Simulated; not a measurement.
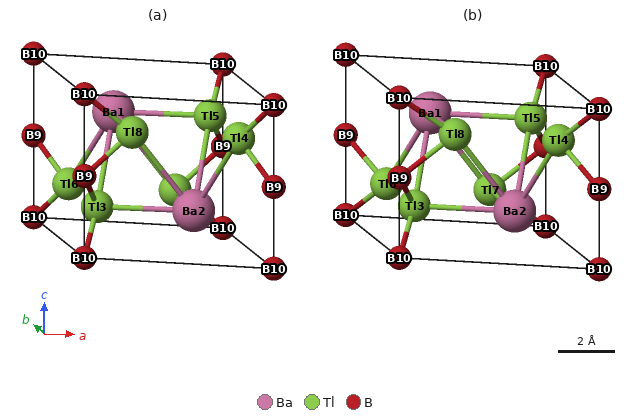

The structure of crystalline BaTl3B (built on the hexagonal perovskite (2H) type) (coarse preliminary run) before (left) and after (right) a relaxation, at one scale.

The picture is a ball-and-stick view of the cell of the calculation, seen slightly off an axis.

Case: hexagonal perovskite (2H) type (P6_3/mmc, No. 194).

Theory: DFT PBE, scalar-relativistic, plane waves, PAW. Set-up: plane-wave cutoff 420 eV; k-point mesh 3 × 3 × 4; occupations gaussian; smearing width 0.1 eV; no spin polarisation; cell and atoms relaxed; force threshold 0.04 eV/Å; at most 70 steps.

Question: Describe what moved and what it gained.

Answer: The energy falls by 214 meV per atom in 3 accepted moves (4 points after the start). Largest force component: 2.6 eV/Å at the start, 0.013 eV/Å at the end. The pressure goes from 8.99 to 0.00 GPa. The SCF was repeated once at an unchanged geometry on a basis and grid sized afresh for the cell, which shifted the energy by 0.7 meV per atom at most. The largest moves relative to the cell, 0.20 Å, are those of Tl3, Tl4, Tl5, Tl6, Tl7 and Tl8. Tl6 goes along [1 −1 0]. B and Ba stay in place. The drawn cell changes as follows: a = b 7.120 → 7.515 Å (+5.5 %), c 6.083 → 5.958 Å (−2.1 %); the volume changes by +9.1 %. Near-neighbour distances that change, for instance: Tl3–B10 2.357 → 2.572 Å, Ba1–Tl4 3.569 → 3.758 Å, Ba1–Tl3 3.820 → 3.729 Å. Among the angles between lasting bonds that change: B9–Tl6–B10 80.4° → 70.8°, Tl3–B10–Tl6 82.8° → 89.8°, Tl3–B10–Tl4 97.2° → 90.2°. The space group stays P6_3/mmc (No. 194). Cost: 53 s on 1 thread of Arm Neoverse V2, on a shared host, peak memory 0.56 GiB.
